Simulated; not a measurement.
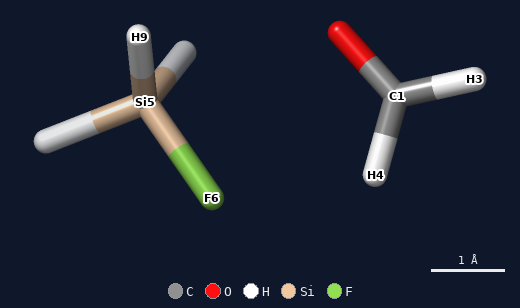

CH$_{5}$FOSi, before the relaxation. A stick model, seen at a tilt.

Theory: RKS PBE0-D4/def2-TZVP.

Input file:
```yaml
crystal:
  periodic: [false, false, false]
  atoms:
    - {symbol: C, position_ang: [-0.102499, -0.252903, -1.980863]}
    - {symbol: O, position_ang: [0.217356, 0.704820, -1.307727]}
    - {symbol: H, position_ang: [-0.090950, -0.212981, -3.109241]}
    - {symbol: H, position_ang: [-0.423140, -1.226150, -1.515799]}
    - {symbol: Si, position_ang: [0.096605, 0.246943, 1.572704]}
    - {symbol: F, position_ang: [-0.399726, -1.143049, 0.835138]}
    - {symbol: H, position_ang: [0.024011, -0.034664, 3.050297]}
    - {symbol: H, position_ang: [-0.839421, 1.370016, 1.247468]}
    - {symbol: H, position_ang: [1.517764, 0.547867, 1.208124]}
basis:
  gaussian: {orbitals: def2-TZVP}
hamiltonian: {xc: pbe0, dispersion: d4}
relax: {f_tol: 0.005, max_steps: 200}
```

Command:
```bash
dft run in.yaml --threads 4 --pin off --events-out ev --progress --plain --max-ram 9574MiB
```

> Where does the relaxation end?

The energy falls by 6.59 kJ/mol in 9 accepted moves (12 points after the start). Largest force component: 1.1 eV/Å at the start, 0.00085 eV/Å at the end. The line search rejected the trial steps at points 2, 9, 11 of the run, counted from 0. The largest move after the best rigid fit is that of F6, 0.082 Å. By element the largest moves are F 0.082 Å, H 0.065 Å, O 0.060 Å, C 0.054 Å, Si 0.050 Å. Some distances before and after: Si5–F6 1.650 → 1.607 Å, C1–H3 1.129 → 1.107 Å, C1–H4 1.125 → 1.105 Å, Si5–H7 1.506 → 1.486 Å.

Final geometry:

```xyz
9

C    -0.1043   -0.2564   -2.0345
O     0.2159    0.6842   -1.3645
H    -0.0966   -0.2063   -3.1407
H    -0.4205   -1.2124   -1.5795
Si    0.0967    0.2434    1.6229
F    -0.3841   -1.1149    0.9106
H     0.0263   -0.0136    3.0846
H    -0.8270    1.3410    1.2653
H     1.4935    0.5350    1.2358
```

The end point in the same view:

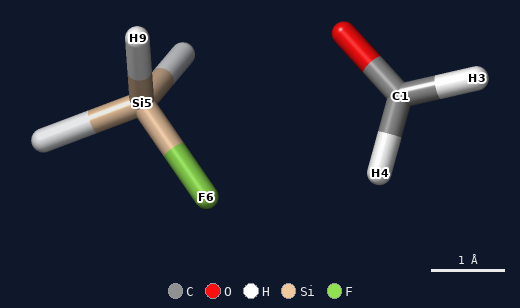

Limits of the set-up: the start holds two separate molecules, 2.4 Å apart at their closest, whose relative position is a soft coordinate.

Time and hardware: the run behind this (9 atoms in its input) took 23 s of wall time on 4 threads of Arm Neoverse V2. The host was shared, so the time is rough. The program was a development build.
